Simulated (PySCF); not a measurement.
# C$_{8}$H$_{11}$NSi (SMILES c1ccc(C2C[SiH2]C2)nc1): what the fields show

Input file:

```
{"job": {"kind": "uv", "xc": "PBE0", "basis": "def2-SVPD", "ip": true}, "charge": 0, "multiplicity": 1}
C      3.121365    -0.523824    -0.609078
C      2.078111    -0.422574    -1.528198
C      0.784736    -0.244729    -1.054139
C      0.566878    -0.172283     0.331259
C     -0.815479     0.024458     0.893509
C     -1.519670     1.333180     0.386258
Si    -2.874654     0.260822    -0.391528
C     -1.840424    -1.081860     0.456354
N      1.569237    -0.270588     1.205823
C      2.806309    -0.441013     0.744662
H      4.154828    -0.663728    -0.932262
H      2.271960    -0.481410    -2.602251
H     -0.053666    -0.161635    -1.751220
H     -0.691375     0.039870     1.984780
H     -0.901801     1.935834    -0.295520
H     -1.842234     1.987601     1.209230
H     -4.280007     0.459232     0.082812
H     -2.891044     0.221935    -1.889248
H     -2.319776    -1.576143     1.314070
H     -1.407266    -1.866840    -0.180661
H      3.597747    -0.516810     1.499729
```

Launched as:

```sh
OMP_NUM_THREADS=1 python probes_run.py task.json out
```

Geometry: PBE0-D3(BJ)/def2-SVP.

Theory: PBE0/def2-SVPD, SCF density, gas phase (PySCF).

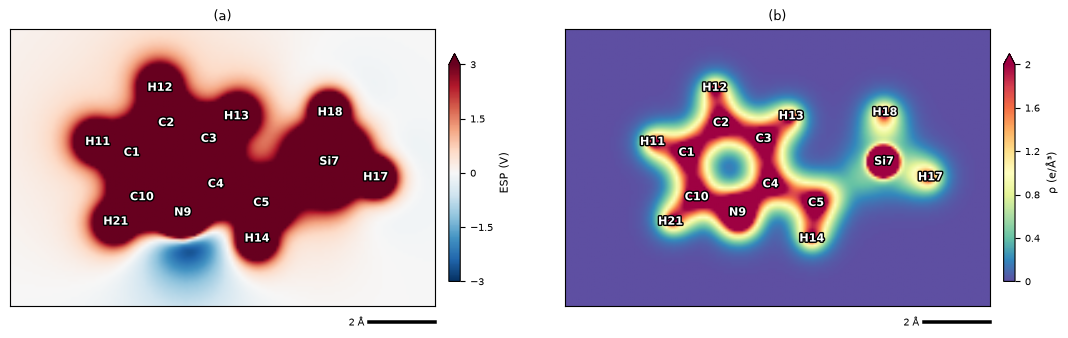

Figure 1. (a) electrostatic potential; (b) total electron density on the plane of atoms C4, N9 and C10.

**Describe what can be read from this map.**

The plane passes through C, Si, N and H nuclei.
C–N (1.33 Å): the density is about 2.5 e/Å³ at the midpoint.
C–C (1.39 Å): the density is about 2.1 e/Å³ at the midpoint.
C–H (1.09 Å): ρ is about 2 e/Å³ halfway.
C–C (1.51 Å): the density is about 1.7 e/Å³ at the midpoint.
Si–H (1.50 Å): ρ is about 0.75 e/Å³ halfway.
In this plane, outside the dense part of the molecule, the potential is most negative (−2.6 V) near N9.

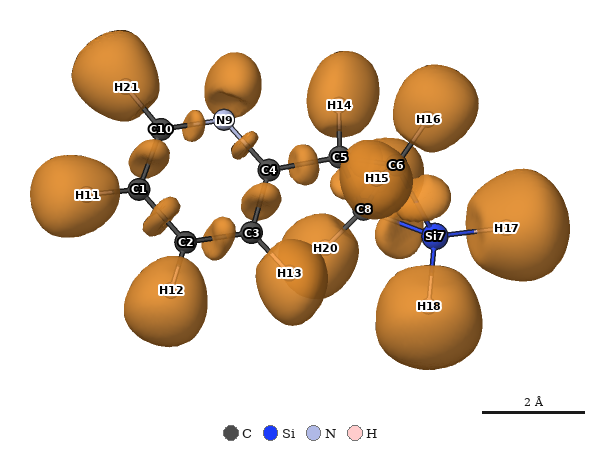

Figure 2. Isosurface of the electron localisation function at 0.85 (orange), seen at a tilt. Only the valence region is drawn (cores and ρ < 0.01 e/Å³ removed).

**Identify the bonds, lone pairs and shells in this picture.**

The surface consists of seven regions between bonded C–C atoms (shared pairs), two regions between bonded C–N atoms (shared pairs), two regions between bonded C–Si atoms (shared pairs), eleven regions around hydrogen nuclei and one lobe on N, pointing away from the bonds (lone pairs). Profiles from the grid: C–N (1.33 Å): the ELF peaks at about 0.90 between the atoms; localised, covalent bonding. C–C (1.39 Å): the ELF peaks at about 0.95 between the atoms (localised, covalent bonding).

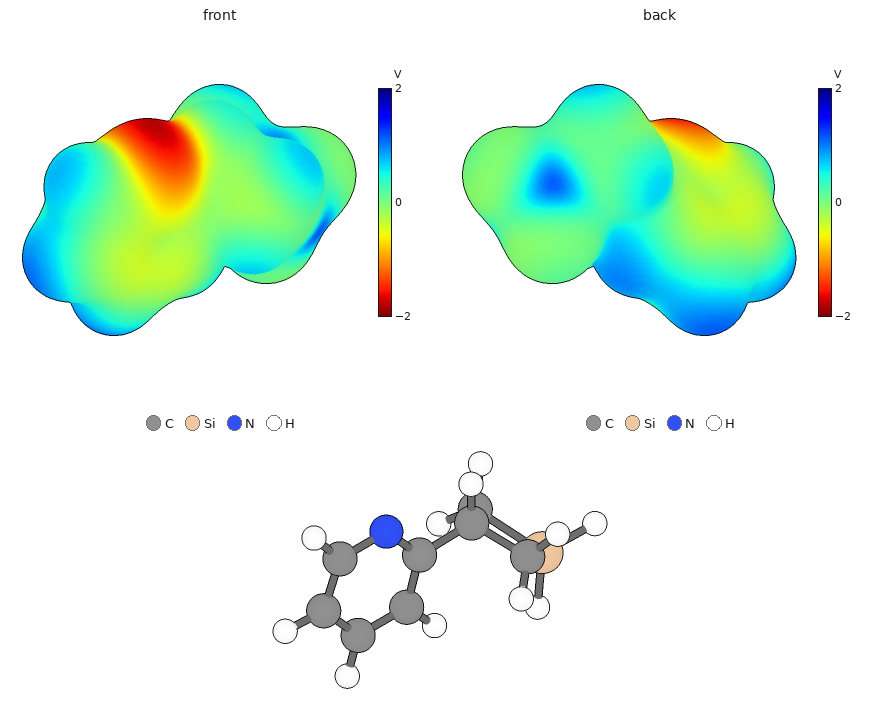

Figure 3. The electrostatic potential painted on the density surface at 0.002 e/bohr³, seen from the front and from behind; red is negative and blue positive. The bare structure is drawn below in the same view.

**Where is the surface potential most negative and most positive?**

The most negative region (about −1.7 V, or −39 kcal/mol for a unit charge) lies over N9, the most positive (about +1.1 V, or +25 kcal/mol for a unit charge) over Si7, H11 and H12. N9 is a likely acceptor of a hydrogen bond.

Time and hardware: the TDDFT PBE0/def2-SVPD run behind this (21 atoms in its input) needed 8.1 min of wall time on one thread of Arm Neoverse V1, with a peak memory of 1.3 GiB. The host was shared, so the time is rough.
